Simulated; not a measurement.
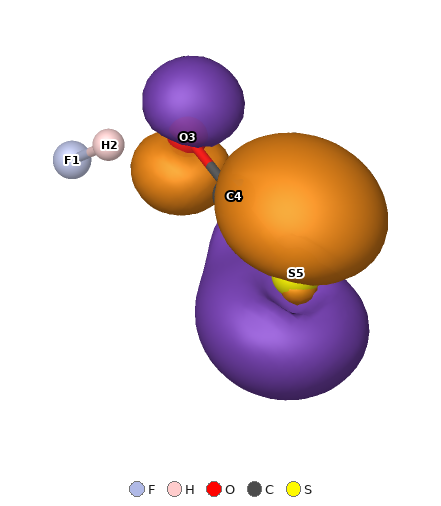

The picture shows: HF···COS (SMILES F.O=C=S). The HOMO−1 at ±0.2 Å⁻³ᐟ² (orange and purple are the two phases), seen at an oblique angle.

Geometry: PBE0-D4/def2-TZVP.

These are results of an electronic-structure code, RKS PBE0-D4/def2-TZVPPD, not measurements.

The calculation's input:

```
crystal:
  periodic: [false, false, false]
  atoms:
    - {symbol: F, position_ang: [-0.441148, -0.720836, -2.402465]}
    - {symbol: H, position_ang: [-0.417960, -0.654572, -1.480564]}
    - {symbol: O, position_ang: [-0.228640, -0.314033, 0.401714]}
    - {symbol: C, position_ang: [0.235041, 0.381357, 1.201694]}
    - {symbol: S, position_ang: [0.852607, 1.307984, 2.279619]}
basis:
  gaussian: {orbitals: "def2-TZVPPD.json"}
hamiltonian: {xc: pbe0, dispersion: d4}
output: {orbitals: {seedname: orbitals}}
```

Command:

```sh
dft run in.yaml --threads 2 --pin off --events-out ev --progress --plain --max-ram 5222MiB
```

### What is the character of this orbital?

It lies mainly on S5 (about 70 %), O3 (about 20 %) and C4 (about 15 %); it is symmetric in the molecular plane (an in-plane orbital: σ, lone-pair or in-plane π type); largely a lone pair of S5. Its energy is −9.25 eV.

The PBE0-D4/def2-TZVPPD run behind this (5 atoms in its input) needed 1.9 s on 2 threads of Arm Neoverse V2. The host was shared, and the program was a development build.
